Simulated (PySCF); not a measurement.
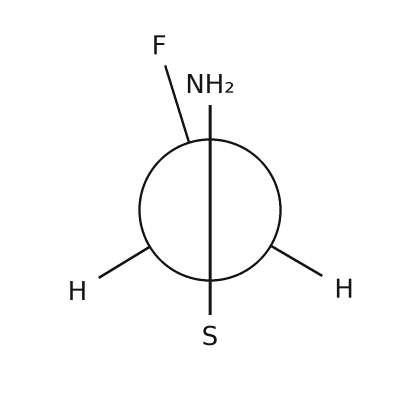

A Newman projection along the C–C bond, carbon in front; angles are drawn as computed, but eclipsed bonds slightly apart. The geometry was computed by an optimisation with PBE0-D3(BJ)/def2-SVP. No frequency run is at hand to confirm it as a minimum.

Which molecule is it?

Answer. C2H4FNS, NC(=S)CF

What is the torsion angle from the front S to the back F? The sign is positive where the front bond must turn clockwise to cover the back bond.

Answer. 180°, antiperiplanar (anti).

Run time: the PBE0-D3(BJ)/def2-SVP geometry optimisation behind this (9 atoms in its input) took 24 s (wall time) on one thread (processor not recorded).
